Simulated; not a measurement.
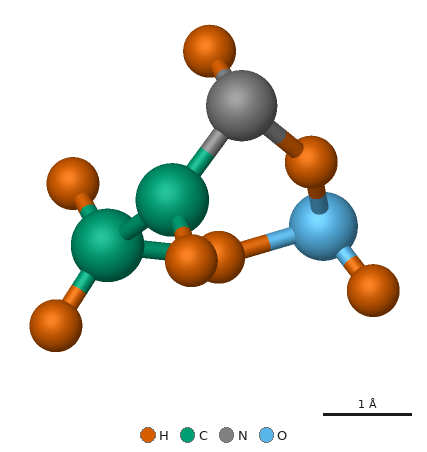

Starting structure of C2H7NO (coarse preliminary run). A ball-and-stick model, seen from a free direction.

The reaction that was planned forms N5–H6, H1–O7 and breaks H1–C2, H6–O7 (atoms numbered from 1 in input order).

Computed with an electronic-structure code, RKS PBE0-D4/def2-SVP.

The input:
```yaml
crystal:
  periodic: [false, false, false]
  atoms:
    - {symbol: H, position_ang: [-0.195545, 0.368628, 0.819699]}
    - {symbol: C, position_ang: [0.128649, 1.170909, -0.278263]}
    - {symbol: C, position_ang: [0.611574, -0.033417, -0.803019]}
    - {symbol: H, position_ang: [1.698853, -0.211544, -0.722643]}
    - {symbol: N, position_ang: [-0.126140, -1.122983, -1.006006]}
    - {symbol: H, position_ang: [-0.347432, -1.214741, 0.316414]}
    - {symbol: O, position_ang: [-0.648270, -0.664909, 1.431549]}
    - {symbol: H, position_ang: [0.823775, 1.998821, -0.106400]}
    - {symbol: H, position_ang: [-0.905323, 1.462813, -0.510857]}
    - {symbol: H, position_ang: [-1.094682, -0.824664, -1.178986]}
    - {symbol: H, position_ang: [0.054541, -0.928813, 2.038513]}
basis:
  gaussian: {orbitals: def2-SVP}
hamiltonian: {xc: pbe0, dispersion: d4}
saddle:
  f_tol: 0.04
  max_steps: 70
  order_check: false
  mode_guess:
    - [-0.5846, -1.3791, 1.2621]
    - [0.2319, 0.5739, -0.7854]
    - [0.0000, 0.0000, 0.0000]
    - [0.0000, 0.0000, 0.0000]
    - [-0.1647, -0.0683, 0.9840]
    - [0.3998, -0.3616, -1.8557]
    - [0.1175, 1.2350, 0.3951]
    - [0.0000, 0.0000, 0.0000]
    - [0.0000, 0.0000, 0.0000]
    - [0.0000, 0.0000, 0.0000]
    - [0.0000, 0.0000, 0.0000]
```

Predict the outcome.

Answer. The search converged after 8 steps with a largest force component of 0.001 eV/Å and a curvature of −20.81 eV/Å² along the mode that it followed. The largest move after the best rigid fit is that of H1, 0.10 Å. Largest moves by element: H 0.10 Å, O 0.05 Å, C 0.04 Å, N 0.01 Å. Near-neighbour distances that change, for instance: H1–C2 1.398 → 1.541 Å, H6–O7 1.279 → 1.149 Å, H1–O7 1.284 → 1.186 Å, N5–H6 1.344 → 1.422 Å. Among the angles between lasting bonds that change: H1–O7–H6 81.2° → 85.0°. The run took of the order of 110 core-seconds on a shared host.

The structure at the end:

```xyz
11

H    -0.2285    0.3052    0.8905
C     0.1365    1.1978   -0.3120
C     0.6074   -0.0269   -0.7927
H     1.6966   -0.1981   -0.7120
N    -0.1202   -1.1215   -1.0036
H    -0.3800   -1.1843    0.3927
O    -0.6263   -0.6889    1.3999
H     0.8392    2.0212   -0.1533
H    -0.8991    1.4905   -0.5349
H    -1.0882   -0.8285   -1.1908
H     0.0625   -0.9662    2.0162
```

The end point in the same view:

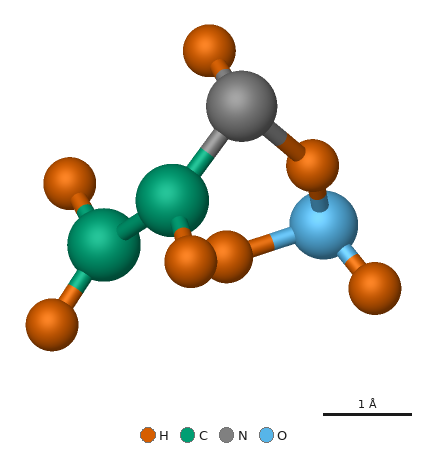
